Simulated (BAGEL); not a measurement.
**C3H4N2 (SMILES [H]/N=C1/C=NC1) at HF/3-21G (density fitting with qzvpp-jkfit)**

Aim: the vertical singlet–triplet gap of C3H4N2 at HF/3-21G (density fitting with qzvpp-jkfit), from 2 runs. 

Program for the calculation: BAGEL 1.2.2.

2 further runs of the same task are left out: 2 set aside as unsound or not needed.

## (1) Starting point

C3H4N2 has 9 atoms, charge 0, and is taken as a singlet. As SMILES, `[H]/N=C1/C=NC1`. The coordinates come from a GFN2-xTB relaxation.

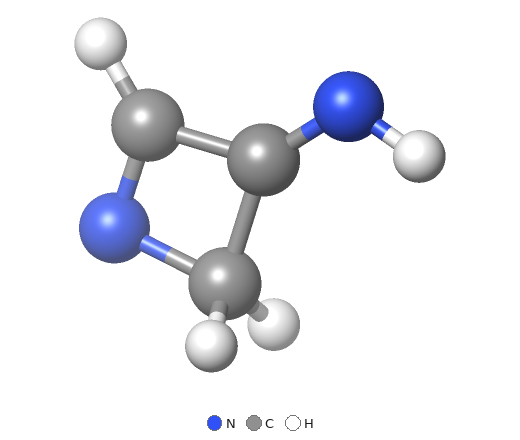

The structure, seen from a chosen angle (nitrogen blue, carbon grey, hydrogen white).

## (2) The energy at HF/3-21G (density fitting with qzvpp-jkfit)

Contents of input.json:

```json
{ "bagel": [

{
  "title": "molecule",
  "basis": "3-21g",
  "df_basis": "qzvpp-jkfit",
  "angstrom": true,
  "geometry": [
    { "atom": "N", "xyz": [      -0.453730,       1.616430,      -0.683740 ] },
    { "atom": "C", "xyz": [      -0.035990,       0.514160,      -0.278280 ] },
    { "atom": "C", "xyz": [       1.215770,      -0.239490,      -0.433020 ] },
    { "atom": "N", "xyz": [       0.878370,      -1.240030,       0.297060 ] },
    { "atom": "C", "xyz": [      -0.463290,      -0.679310,       0.590350 ] },
    { "atom": "H", "xyz": [      -1.391810,       1.878830,      -0.387310 ] },
    { "atom": "H", "xyz": [       2.142500,      -0.079590,      -0.954370 ] },
    { "atom": "H", "xyz": [      -1.273170,      -1.294370,       0.200300 ] },
    { "atom": "H", "xyz": [      -0.618670,      -0.476630,       1.649020 ] }
  ]
},

{ "title": "hf" },

{ "title": "print", "file": "orbitals.molden", "orbitals": true }

]}
```

Started as:

```console
$ BAGEL_NUM_THREADS=1 BAGEL input.json > input.out
```

The log of the run:

```text
* using 1 threads per process

  ===============================================================
  ===============================================================

  *** Geometry ***

  { "atom" : "N", "xyz" : [     -0.857425,      3.054610,     -1.292081 ] },
  { "atom" : "C", "xyz" : [     -0.068011,      0.971622,     -0.525873 ] },
  { "atom" : "C", "xyz" : [      2.297472,     -0.452571,     -0.818289 ] },
  { "atom" : "N", "xyz" : [      1.659879,     -2.343317,      0.561362 ] },
  { "atom" : "C", "xyz" : [     -0.875491,     -1.283710,      1.115600 ] },
  { "atom" : "H", "xyz" : [     -2.630140,      3.550474,     -0.731910 ] },
  { "atom" : "H", "xyz" : [      4.048738,     -0.150403,     -1.803498 ] },
  { "atom" : "H", "xyz" : [     -2.405943,     -2.446005,      0.378512 ] },
  { "atom" : "H", "xyz" : [     -1.169117,     -0.900700,      3.116196 ] },

  Number of auxiliary basis functions:      451

  Since a DF basis is specified, we compute 2- and 3-index integrals:
    o Being stored without compression. Storage requirement is 0.010 GB

  Number of basis functions:       53
  Number of electrons      :       36

    * METHOD: MOLECULE                             0.15

  *** RHF ***

  === Nuclear Repulsion ===
   155.2161748582

      * DIIS with orbital gradients will be used.

  === RHF iteration (3-21g) ===
      0       -223.32484784          0.02315644           0.03
      1       -223.41560983          0.01505123           0.03
      2       -223.45708637          0.00224856           0.03
      3       -223.45940014          0.00064103           0.03
      4       -223.45961704          0.00024796           0.03
      5       -223.45966463          0.00006232           0.03
      6       -223.45966639          0.00003132           0.03
      7       -223.45966667          0.00000902           0.03
      8       -223.45966671          0.00000248           0.03
      9       -223.45966671          0.00000129           0.03
     10       -223.45966672          0.00000053           0.03
     11       -223.45966672          0.00000026           0.03
     12       -223.45966672          0.00000011           0.03
     13       -223.45966672          0.00000005           0.03
     14       -223.45966672          0.00000002           0.03
     15       -223.45966672          0.00000001           0.03
    * SCF iteration converged.

    * Permanent dipole moment:
           (    0.794738,    -0.192266,    -0.245695) a.u.

    * METHOD: HF                                   0.61

    * METHOD: PRINT                                0.01

  ===============================================================
```

Wall time 0.93 s (1 thread of Arm Neoverse V2, shared host).

## (3) The triplet, same level

Contents of calc.json:

```json
{ "bagel": [

{
  "title": "molecule",
  "basis": "3-21g",
  "df_basis": "qzvpp-jkfit",
  "angstrom": "true",
  "geometry": [
    { "atom": "N", "xyz": [   -0.453730,    1.616430,   -0.683740 ] },
    { "atom": "C", "xyz": [   -0.035990,    0.514160,   -0.278280 ] },
    { "atom": "C", "xyz": [    1.215770,   -0.239490,   -0.433020 ] },
    { "atom": "N", "xyz": [    0.878370,   -1.240030,    0.297060 ] },
    { "atom": "C", "xyz": [   -0.463290,   -0.679310,    0.590350 ] },
    { "atom": "H", "xyz": [   -1.391810,    1.878830,   -0.387310 ] },
    { "atom": "H", "xyz": [    2.142500,   -0.079590,   -0.954370 ] },
    { "atom": "H", "xyz": [   -1.273170,   -1.294370,    0.200300 ] },
    { "atom": "H", "xyz": [   -0.618670,   -0.476630,    1.649020 ] }
  ]
},
{ "title": "uhf", "nopen": 2 },
{ "title": "print", "file": "orbitals.molden", "orbitals": "true" }

]}
```

Started as:

```console
$ BAGEL_NUM_THREADS=1 BAGEL calc.json > calc.out
```

The log of the run:

```text
* using 1 threads per process

  ===============================================================
  ===============================================================

  *** Geometry ***

  { "atom" : "N", "xyz" : [     -0.857425,      3.054610,     -1.292081 ] },
  { "atom" : "C", "xyz" : [     -0.068011,      0.971622,     -0.525873 ] },
  { "atom" : "C", "xyz" : [      2.297472,     -0.452571,     -0.818289 ] },
  { "atom" : "N", "xyz" : [      1.659879,     -2.343317,      0.561362 ] },
  { "atom" : "C", "xyz" : [     -0.875491,     -1.283710,      1.115600 ] },
  { "atom" : "H", "xyz" : [     -2.630140,      3.550474,     -0.731910 ] },
  { "atom" : "H", "xyz" : [      4.048738,     -0.150403,     -1.803498 ] },
  { "atom" : "H", "xyz" : [     -2.405943,     -2.446005,      0.378512 ] },
  { "atom" : "H", "xyz" : [     -1.169117,     -0.900700,      3.116196 ] },

  Number of auxiliary basis functions:      451

  Since a DF basis is specified, we compute 2- and 3-index integrals:
    o Being stored without compression. Storage requirement is 0.010 GB

  Number of basis functions:       53
  Number of electrons      :       36

    * METHOD: MOLECULE                             0.15

  *** Open-shell HF ***

  === Nuclear Repulsion ===
   155.2161748582

      * DIIS with orbital gradients will be used.

  === UHF iteration (3-21g) ===
      0       -223.10803757          0.04865164           0.06
      1       -223.23948919          0.03302764           0.07
      2       -223.28663104          0.02115740           0.07
      3       -223.31935084          0.00498591           0.07
      4       -223.33414499          0.00334544           0.07
      5       -223.34114722          0.00185261           0.07
      6       -223.34531218          0.00094421           0.07
      7       -223.34631718          0.00060697           0.07
      8       -223.34708964          0.00047153           0.07
      9       -223.34723190          0.00015112           0.07
     10       -223.34727271          0.00005368           0.07
     11       -223.34727819          0.00003479           0.07
     12       -223.34728003          0.00001529           0.07
     13       -223.34728024          0.00000666           0.07
     14       -223.34728029          0.00000374           0.07
     15       -223.34728031          0.00000313           0.07
     16       -223.34728032          0.00000268           0.07
     17       -223.34728033          0.00000235           0.07
     18       -223.34728034          0.00000215           0.07
     19       -223.34728034          0.00000186           0.07
     20       -223.34728036          0.00000133           0.07
     21       -223.34728037          0.00000063           0.07
     22       -223.34728037          0.00000031           0.07
     23       -223.34728037          0.00000019           0.07
     24       -223.34728037          0.00000012           0.07
     25       -223.34728037          0.00000006           0.07
     26       -223.34728037          0.00000004           0.07
     27       -223.34728037          0.00000004           0.07
     28       -223.34728037          0.00000004           0.07
     29       -223.34728037          0.00000003           0.07
     30       -223.34728037          0.00000003           0.07
     31       -223.34728037          0.00000002           0.07
     32       -223.34728037          0.00000001           0.07
     33       -223.34728037          0.00000001           0.07
    * SCF iteration converged.

    * S^2 (UHF) is 2.1756

    * Permanent dipole moment:
           (    1.078683,    -1.092692,     0.113871) a.u.

    * METHOD: UHF                                  2.36

    * METHOD: PRINT                                0.01

  ===============================================================
```

It took 2.7 s on 1 thread of Arm Neoverse V2, shared host.

## (4) Outcome

Level: HF/3-21G (density fitting with qzvpp-jkfit).

```
                                        quantity          value
                           singlet: total energy  -223.45967 Eh
                          singlet: dipole moment         2.17 D
                            singlet: HOMO energy      -11.14 eV
                            singlet: LUMO energy        2.89 eV
                          singlet: HOMO–LUMO gap       14.04 eV
                           triplet: total energy  -223.34728 Eh
                          triplet: dipole moment         3.91 D
                                   triplet: ⟨S²⟩          2.176
vertical energy of the triplet above the singlet       3.058 eV
```

What this shows: At this shape the triplet lies 3.06 eV (295 kJ/mol) above the singlet. ⟨S²⟩ (triplet) is 2.18 where a pure triplet has 2.00: the reference is spin-contaminated.
